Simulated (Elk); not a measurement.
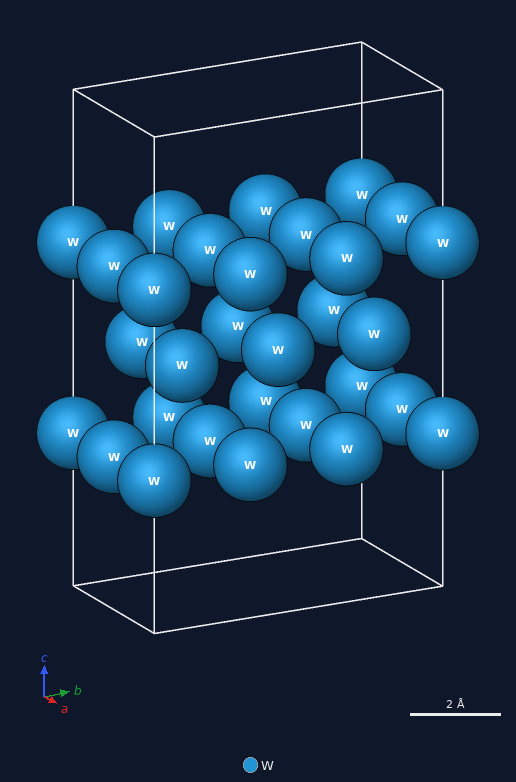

Fig. 1: The structure as given in the input (spheres-only view of the 2 × 3 repeat of the cell, with the vacuum cut short, seen slightly off an axis).

**Single-point calculation of W**

The run: single-point calculation of W (slab, 3 atoms in the cell). Method and program: DFT, PBE, all-electron APW+lo, Dirac cores, scalar-relativistic bands, no spin polarisation (Elk 11.2.3 (patched build)).

It belongs to a series of runs on one base structure; here: base; settings varied at random: lmaxapw 12, stype 0, nxlo 2.

**The input (elk.in)**
```
tasks
  0

xctype
  20

rgkmax
  7.0

gmaxvr
  12.0

lmaxapw
  12

lmaxo
  6

lmaxi
  3

nrmtscf
  1.5

nempty
  6

epspot
  1e-06

epsengy
  1e-05

maxscl
  120

lradstp
  4

swidth
  0.00367

stype
  0

nxlo
  2

tshift
  .false.

sppath
  './'

avec
  5.21001157048 0.00000000004 0.00000000000
  -1.73667052353 4.91204601539 0.00000000000
  0.00000000000 0.00000000000 33.07436457843

atoms
  1
  'W.in'
  3
  0.000000000000 0.000000000000 0.375282952962   0.000 0.000 0.000
  0.500000000000 0.500000000000 0.499999999936   0.000 0.000 0.000
  -0.000000000000 -0.000000000000 0.624717047102   0.000 0.000 0.000

ngridk
  11 11 1
```

Launch command:
```bash
OMP_NUM_THREADS=2 elk
```

**Standard output**
```
┌─────────────────────────────────┐
│ Elk code version 11.2.3 started │
└─────────────────────────────────┘

Info(readinput): the functional depends on the density's gradient
 twice the muffin-tin radial points are taken where nrmtscf is not given

┌──────────────────┐
│ Current task : 0 │
└──────────────────┘

Warning(gndstate): the lowest level lies among the core levels :   -2.640747457     -0.9171622221
 is it the species file's wish, or a core state in the basis a second time?

Warning(gndstate): core states of species 1 leak from the muffin-tin :   0.8605431106E-02

┌──────────────────┐
│ Elk code stopped │
└──────────────────┘
```

**INFO.OUT (set-up, first and last loops)**
```
┌─────────────────────────┐
│ Elk code version 11.2.3 │
└─────────────────────────┘

All units are atomic (Hartree, Bohr, etc.)

┌─────────────────────────────────────────────────┐
│ Ground-state run starting from atomic densities │
└─────────────────────────────────────────────────┘

Lattice vectors :
   5.210011570      0.4000000000E-10   0.000000000
  -1.736670524       4.912046015       0.000000000
   0.000000000       0.000000000       33.07436458

Reciprocal lattice vectors :
   1.205982985      0.4263793735      -0.000000000
 -0.9820616350E-11   1.279138120       0.000000000
   0.000000000      -0.000000000      0.1899714594

Unit cell volume      :    846.4330716
Brillouin zone volume :   0.2930535464

Muffin-tin inner radius fraction :   0.1000000000E-01

Nuclei treated as point charges

Species : 1 (W)
 parameters loaded from : W.in
 name : tungsten
 nuclear charge    :   -74.00000000
 electronic charge :    74.00000000
 atomic mass :    335119.8193
 muffin-tin radius :    2.450000000
 number of radial points in muffin-tin :   1049
 inner part over the whole radius :   0.9867685464E-02
 number on inner part of muffin-tin    :    757
 approximate nuclear radius :   0.1010025921E-03
 number of mesh points to nuclear radius :    411
 atomic positions (lattice), magnetic fields (Cartesian) :
  1 :   0.00000000  0.00000000  0.37528295    0.00000000  0.00000000  0.00000000
  2 :   0.50000000  0.50000000  0.50000000    0.00000000  0.00000000  0.00000000
  3 :   0.00000000  0.00000000 -0.37528295    0.00000000  0.00000000  0.00000000

Total number of atoms per unit cell :    3
Total muffin-tin volume :    184.8026171
 ratio of muffin-tin to unit cell volume :   0.2183310450

Spin treatment :
 spin-unpolarised

Number of Bravais lattice symmetries :    8
Number of crystal symmetries         :    8
Crystal has inversion symmetry
Real symmetric eigensolver will be used

k-point grid :     11    11     1
k-point offset :    0.000000000       0.000000000       0.000000000
k-point set is reduced with full crystal symmetry group
Total number of k-points :       36

Muffin-tin radius times maximum |G+k| :    7.000000000
 using average radius
Maximum |G+k| for APW functions       :    2.857142857
Maximum (1/2)|G+k|²                   :    4.081632653
Maximum |G| for potential and density :    12.00000000
Constant for pseudocharge density :    7
 order of it for each species :   14
 order of it for pair densities of each species (exact exchange by exxq0 0: 14) :   10
Radial integration step length :    4

G-vector grid sizes :     20    20   128
Number of G-vectors :    24541

Maximum angular momentum used for
 APW functions            :   12
 outer part of muffin-tin :    6
 inner part of muffin-tin :    3

Total nuclear charge    :   -222.0000000
Total core charge       :    180.0000000
Total valence charge    :    42.00000000
Total excess charge     :    0.000000000
Total electronic charge :    222.0000000

Effective Wigner radius, rₛ :   0.9691336649

Number of empty states         :     18
Total number of valence states :     40
Total number of core states    :    180

Third-order local-orbitals added for an l without core states : T
Total number of local-orbitals :    135

Exchange-correlation functional :     20     0     0
 Perdew-Burke-Ernzerhof, Phys. Rev. Lett. 77, 3865 (1996)
 gradient requirement :    1
 generalised gradient approximation (GGA)

Smearing type :    0
 Gaussian
Smearing width :   0.3670000000E-02
Effective electronic temperature (K) :    1158.894341

Mixing type :    3
 Broyden mixing, J. Phys. A: Math. Gen. 17, L317 (1984)

Kohn-Sham potential initialised from atomic data

┌──────────────────────────────┐
│ Self-consistent loop started │
└──────────────────────────────┘

┌─────────────────┐
│ Loop number : 1 │
└─────────────────┘

Energies :
 Fermi                       :    -0.11845880006235E-01
 sum of occupied eigenvalues :     -29774.948740588
 electron kinetic            :      54629.818243749
 core electron kinetic       :      54254.003238432
 Coulomb                     :     -102155.56074171
 Coulomb potential           :     -83082.284606283
 nuclear-nuclear             :      8927.7171525717
 electron-nuclear            :     -139130.16419019
 Hartree                     :      28046.886295908
 Madelung                    :     -60614.418438564
 xc potential                :     -1322.4823780533
 exchange                    :     -962.03919321487
 correlation                 :     -13.503164702885
 electron entropic           :    -0.53611577782640E-03
 total energy                :     -48501.285391991

Charges :
 core                        :    180.0000000
 valence                     :    42.00000000
 interstitial                :    6.801814161
 muffin-tins (core leakage)
  species : 1 (W)
   atom 1                    :    71.57800463     (  0.9747017602E-02)
   atom 2                    :    72.04217657     (  0.1039735417E-01)
   atom 3                    :    71.57800463     (  0.9747017602E-02)
 total in muffin-tins        :    215.1981858
 total calculated charge     :    221.9710485
 total charge                :    222.0000000
 error                       :   0.2895153190E-01

┌─────────────────┐
│ Loop number : 2 │
└─────────────────┘

Energies :
 Fermi                       :    -0.93142338647612E-02
 sum of occupied eigenvalues :     -29774.514785413
 electron kinetic            :      54630.547550027
 core electron kinetic       :      54254.479609405
 Coulomb                     :     -102155.84670878
 Coulomb potential           :     -83087.099513235
 nuclear-nuclear             :      8927.7171525717
 electron-nuclear            :     -139125.91869140
 Hartree                     :      28042.354830056
 Madelung                    :     -60612.296952159
 xc potential                :     -1317.9628222052
 exchange                    :     -962.04553199922
 correlation                 :     -13.502553175153
 electron entropic           :    -0.51291194024130E-03
 total energy                :     -48500.847756836

Charges :
 core                        :    180.0000000
 valence                     :    42.00000000
 interstitial                :    6.808941772
 muffin-tins (core leakage)
  species : 1 (W)
   atom 1                    :    71.59481532     (  0.9713280387E-02)
   atom 2                    :    72.00142759     (  0.1036909944E-01)
   atom 3                    :    71.59481532     (  0.9713280387E-02)
 total in muffin-tins        :    215.1910582
 total calculated charge     :    221.9711483
 total charge                :    222.0000000
 error                       :   0.2885172212E-01

RMS change in Kohn-Sham potential (target) :   0.1684425840     (  0.1000000000E-05)
Absolute change in total energy (target)   :   0.4376351549     (  0.1000000000E-04)

[... loops left out ...]

┌──────────────────┐
│ Loop number : 22 │
└──────────────────┘

Energies :
 Fermi                       :     0.82553412237793E-01
 sum of occupied eigenvalues :     -29762.932008228
 electron kinetic            :      54643.481041671
 core electron kinetic       :      54258.277185848
 Coulomb                     :     -102165.72067548
 Coulomb potential           :     -83129.363246920
 nuclear-nuclear             :      8927.7171525717
 electron-nuclear            :     -139103.65493155
 Hartree                     :      28010.217103504
 Madelung                    :     -60601.039052017
 xc potential                :     -1277.0498029783
 exchange                    :     -962.56524549563
 correlation                 :     -13.493743964185
 electron entropic           :    -0.45454872345921E-03
 total energy                :     -48498.299077815

Charges :
 core                        :    180.0000000
 valence                     :    42.00000000
 interstitial                :    6.626073994
 muffin-tins (core leakage)
  species : 1 (W)
   atom 1                    :    71.73391336     (  0.8276833195E-02)
   atom 2                    :    71.90609929     (  0.8605431102E-02)
   atom 3                    :    71.73391336     (  0.8276833195E-02)
 total in muffin-tins        :    215.3739260
 total calculated charge     :    221.9757473
 total charge                :    222.0000000
 error                       :   0.2425271795E-01

RMS change in Kohn-Sham potential (target) :   0.3140480125E-07 (  0.1000000000E-05)
Absolute change in total energy (target)   :   0.3520290193E-05 (  0.1000000000E-04)

Convergence targets achieved

┌──────────────────┐
│ Loop number : 23 │
└──────────────────┘

Energies :
 Fermi                       :     0.82553397003659E-01
 sum of occupied eigenvalues :     -29762.932011390
 electron kinetic            :      54643.481038767
 core electron kinetic       :      54258.277183547
 Coulomb                     :     -102165.72067507
 Coulomb potential           :     -83129.363243030
 nuclear-nuclear             :      8927.7171525717
 electron-nuclear            :     -139103.65493462
 Hartree                     :      28010.217106980
 Madelung                    :     -60601.039053558
 xc potential                :     -1277.0498071270
 exchange                    :     -962.56524549564
 correlation                 :     -13.493743964429
 electron entropic           :    -0.45454871210877E-03
 total energy                :     -48498.299080314

Charges :
 core                        :    180.0000000
 valence                     :    42.00000000
 interstitial                :    6.626073984
 muffin-tins (core leakage)
  species : 1 (W)
   atom 1                    :    71.73391334     (  0.8276833243E-02)
   atom 2                    :    71.90609933     (  0.8605431106E-02)
   atom 3                    :    71.73391334     (  0.8276833243E-02)
 total in muffin-tins        :    215.3739260
 total calculated charge     :    221.9757473
 total charge                :    222.0000000
 error                       :   0.2425271805E-01

┌──────────────────────────────┐
│ Self-consistent loop stopped │
└──────────────────────────────┘

Warning : the lowest level lies among the core levels :   -2.640747457     -0.9171622221

Warning : core states of species 1 leak from the muffin-tin :   0.8605431106E-02

Wrote STATE.OUT
```

**File EVALCORE.OUT**
```
Species :    1 (W), atom :    1
 n =  1, l =  0, k =  1 :   -2550.171556
 n =  2, l =  0, k =  1 :   -439.6341940
 n =  2, l =  1, k =  1 :   -420.3539258
 n =  2, l =  1, k =  2 :   -370.6345089
 n =  3, l =  0, k =  1 :   -101.0421486
 n =  3, l =  1, k =  1 :   -92.46603191
 n =  3, l =  1, k =  2 :   -81.71437661
 n =  3, l =  2, k =  2 :   -67.29600123
 n =  3, l =  2, k =  3 :   -64.95816213
 n =  4, l =  0, k =  1 :   -20.63569597
 n =  4, l =  1, k =  1 :   -17.08027469
 n =  4, l =  1, k =  2 :   -14.58884188
 n =  4, l =  2, k =  2 :   -8.755128615
 n =  4, l =  2, k =  3 :   -8.296103317
 n =  4, l =  3, k =  3 :  -0.9994434279
 n =  4, l =  3, k =  4 :  -0.9171622221

Species :    1 (W), atom :    2
 n =  1, l =  0, k =  1 :   -2550.173743
 n =  2, l =  0, k =  1 :   -439.6373979
 n =  2, l =  1, k =  1 :   -420.3569590
 n =  2, l =  1, k =  2 :   -370.6376466
 n =  3, l =  0, k =  1 :   -101.0459223
 n =  3, l =  1, k =  1 :   -92.46976697
 n =  3, l =  1, k =  2 :   -81.71814923
 n =  3, l =  2, k =  2 :   -67.29974256
 n =  3, l =  2, k =  3 :   -64.96191726
 n =  4, l =  0, k =  1 :   -20.63961047
 n =  4, l =  1, k =  1 :   -17.08418715
 n =  4, l =  1, k =  2 :   -14.59275929
 n =  4, l =  2, k =  2 :   -8.759080643
 n =  4, l =  2, k =  3 :   -8.300063729
 n =  4, l =  3, k =  3 :   -1.003703226
 n =  4, l =  3, k =  4 :  -0.9214495383

Species :    1 (W), atom :    3
 n =  1, l =  0, k =  1 :   -2550.171556
 n =  2, l =  0, k =  1 :   -439.6341940
 n =  2, l =  1, k =  1 :   -420.3539258
 n =  2, l =  1, k =  2 :   -370.6345089
 n =  3, l =  0, k =  1 :   -101.0421486
 n =  3, l =  1, k =  1 :   -92.46603191
 n =  3, l =  1, k =  2 :   -81.71437661
 n =  3, l =  2, k =  2 :   -67.29600123
 n =  3, l =  2, k =  3 :   -64.95816213
 n =  4, l =  0, k =  1 :   -20.63569597
 n =  4, l =  1, k =  1 :   -17.08027469
 n =  4, l =  1, k =  2 :   -14.58884188
 n =  4, l =  2, k =  2 :   -8.755128615
 n =  4, l =  2, k =  3 :   -8.296103317
 n =  4, l =  3, k =  3 :  -0.9994434279
 n =  4, l =  3, k =  4 :  -0.9171622221
```

**File LINENGY.OUT**
```
Species : 1 (W), atom : 1
 APW functions :
  l = 0, energy derivative = 0 :   0.1500000000
  l = 1, energy derivative = 0 :   0.1500000000
  l = 2, energy derivative = 0 :   0.1500000000
  l = 3, energy derivative = 0 :   0.1500000000
  l = 4, energy derivative = 0 :   0.1500000000
  l = 5, energy derivative = 0 :   0.1500000000
  l = 6, energy derivative = 0 :   0.1500000000
  l = 7, energy derivative = 0 :   0.1500000000
  l = 8, energy derivative = 0 :   0.1500000000
  l = 9, energy derivative = 0 :   0.1500000000
  l = 10, energy derivative = 0 :   0.1500000000
  l = 11, energy derivative = 0 :   0.1500000000
  l = 12, energy derivative = 0 :   0.1500000000
 local-orbital functions :
  l.o. = 1, l = 0, energy derivative = 0 :   0.1500000000
  l.o. = 1, l = 0, energy derivative = 1 :   0.1500000000
  l.o. = 2, l = 1, energy derivative = 0 :   0.1500000000
  l.o. = 2, l = 1, energy derivative = 1 :   0.1500000000
  l.o. = 3, l = 2, energy derivative = 0 :   0.1500000000
  l.o. = 3, l = 2, energy derivative = 1 :   0.1500000000
  l.o. = 4, l = 3, energy derivative = 0 :   0.1500000000
  l.o. = 4, l = 3, energy derivative = 1 :   0.1500000000
  l.o. = 5, l = 0, energy derivative = 0 :   0.1500000000
  l.o. = 5, l = 0, energy derivative = 0 :   -2.632226761
  l.o. = 6, l = 1, energy derivative = 0 :   0.1500000000
  l.o. = 6, l = 1, energy derivative = 0 :   -1.311481608
  l.o. = 7, l = 2, energy derivative = 0 :   0.1500000000
  l.o. = 7, l = 2, energy derivative = 0 :   0.2499255556
  l.o. = 8, l = 4, energy derivative = 0 :   0.1500000000
  l.o. = 8, l = 4, energy derivative = 1 :   0.1500000000
  l.o. = 9, l = 5, energy derivative = 0 :   0.1500000000
  l.o. = 9, l = 5, energy derivative = 1 :   0.1500000000

Species : 1 (W), atom : 2
 APW functions :
  l = 0, energy derivative = 0 :   0.1500000000
  l = 1, energy derivative = 0 :   0.1500000000
  l = 2, energy derivative = 0 :   0.1500000000
  l = 3, energy derivative = 0 :   0.1500000000
  l = 4, energy derivative = 0 :   0.1500000000
  l = 5, energy derivative = 0 :   0.1500000000
  l = 6, energy derivative = 0 :   0.1500000000
  l = 7, energy derivative = 0 :   0.1500000000
  l = 8, energy derivative = 0 :   0.1500000000
  l = 9, energy derivative = 0 :   0.1500000000
  l = 10, energy derivative = 0 :   0.1500000000
  l = 11, energy derivative = 0 :   0.1500000000
  l = 12, energy derivative = 0 :   0.1500000000
 local-orbital functions :
  l.o. = 1, l = 0, energy derivative = 0 :   0.1500000000
  l.o. = 1, l = 0, energy derivative = 1 :   0.1500000000
  l.o. = 2, l = 1, energy derivative = 0 :   0.1500000000
  l.o. = 2, l = 1, energy derivative = 1 :   0.1500000000
  l.o. = 3, l = 2, energy derivative = 0 :   0.1500000000
  l.o. = 3, l = 2, energy derivative = 1 :   0.1500000000
  l.o. = 4, l = 3, energy derivative = 0 :   0.1500000000
  l.o. = 4, l = 3, energy derivative = 1 :   0.1500000000
  l.o. = 5, l = 0, energy derivative = 0 :   0.1500000000
  l.o. = 5, l = 0, energy derivative = 0 :   -2.637923661
  l.o. = 6, l = 1, energy derivative = 0 :   0.1500000000
  l.o. = 6, l = 1, energy derivative = 0 :   -1.318413533
  l.o. = 7, l = 2, energy derivative = 0 :   0.1500000000
  l.o. = 7, l = 2, energy derivative = 0 :   0.2400287124
  l.o. = 8, l = 4, energy derivative = 0 :   0.1500000000
  l.o. = 8, l = 4, energy derivative = 1 :   0.1500000000
  l.o. = 9, l = 5, energy derivative = 0 :   0.1500000000
  l.o. = 9, l = 5, energy derivative = 1 :   0.1500000000

Species : 1 (W), atom : 3
 APW functions :
  l = 0, energy derivative = 0 :   0.1500000000
  l = 1, energy derivative = 0 :   0.1500000000
  l = 2, energy derivative = 0 :   0.1500000000
  l = 3, energy derivative = 0 :   0.1500000000
  l = 4, energy derivative = 0 :   0.1500000000
  l = 5, energy derivative = 0 :   0.1500000000
  l = 6, energy derivative = 0 :   0.1500000000
  l = 7, energy derivative = 0 :   0.1500000000
  l = 8, energy derivative = 0 :   0.1500000000
  l = 9, energy derivative = 0 :   0.1500000000
  l = 10, energy derivative = 0 :   0.1500000000
  l = 11, energy derivative = 0 :   0.1500000000
  l = 12, energy derivative = 0 :   0.1500000000
 local-orbital functions :
  l.o. = 1, l = 0, energy derivative = 0 :   0.1500000000
  l.o. = 1, l = 0, energy derivative = 1 :   0.1500000000
  l.o. = 2, l = 1, energy derivative = 0 :   0.1500000000
  l.o. = 2, l = 1, energy derivative = 1 :   0.1500000000
  l.o. = 3, l = 2, energy derivative = 0 :   0.1500000000
  l.o. = 3, l = 2, energy derivative = 1 :   0.1500000000
  l.o. = 4, l = 3, energy derivative = 0 :   0.1500000000
  l.o. = 4, l = 3, energy derivative = 1 :   0.1500000000
  l.o. = 5, l = 0, energy derivative = 0 :   0.1500000000
  l.o. = 5, l = 0, energy derivative = 0 :   -2.632226761
  l.o. = 6, l = 1, energy derivative = 0 :   0.1500000000
  l.o. = 6, l = 1, energy derivative = 0 :   -1.311481608
  l.o. = 7, l = 2, energy derivative = 0 :   0.1500000000
  l.o. = 7, l = 2, energy derivative = 0 :   0.2499255556
  l.o. = 8, l = 4, energy derivative = 0 :   0.1500000000
  l.o. = 8, l = 4, energy derivative = 1 :   0.1500000000
  l.o. = 9, l = 5, energy derivative = 0 :   0.1500000000
  l.o. = 9, l = 5, energy derivative = 1 :   0.1500000000
```

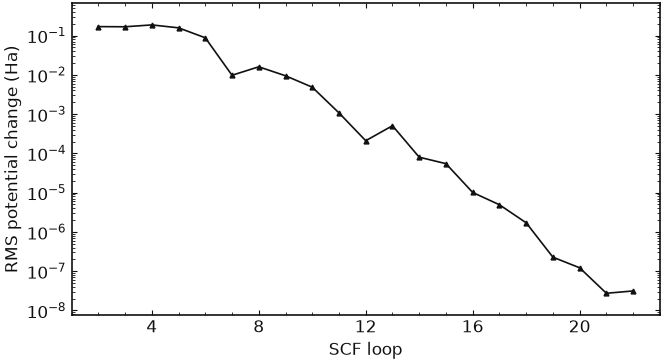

Fig. 2: Convergence of the self-consistent field: RMS potential change against the SCF loop. The residual comes down, with one marked jump up, by a factor of about 2.5, at step 13.

**Results in brief**

```csv
quantity,value
outcome,converged
total energy,−48498.299080 hartree
Fermi energy,0.082553 hartree
hardware,"2 threads of Arm Neoverse V1, 24 GiB of memory available, shared host"
wall time,46 s (CPU time 89 s)
peak memory,0.12 GiB
```

Settings chosen away from the usual ones: base; settings drawn wide: lmaxapw 12, stype 0, nxlo 2. Warnings of the run: the lowest level lies among the core levels :   -2.640747457     -0.9171622221 is it the species file's wish, or a core state in the basis a second time?; core states of species 1 leak from the muffin-tin. Spin–orbit coupling is left out, which matters for W.
